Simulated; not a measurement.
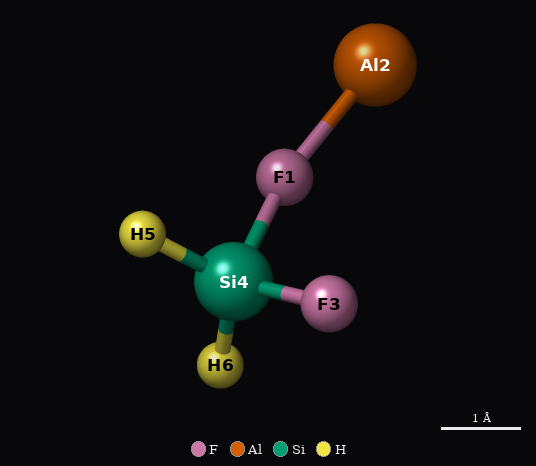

Numbered structure. Charge +1, singlet. The computed structure is the end point of a PBE-D4/def2-SVP optimisation. No frequency run is at hand to confirm it as a minimum.

**Describe the coordination of atom 4.**

Si4 has 4 neighbours (F1 at 1.76, F3 at 1.61, H5 at 1.48, H6 at 1.48 Å); the arrangement is tetrahedral.

**Which bond is the longest?**

F1–Al2, 1.996 Å.

Run time: the run behind this (6 atoms in its input) needed 32 s on 2 threads of Arm Neoverse V2. The host was shared, so the time is rough. The program was a development build.
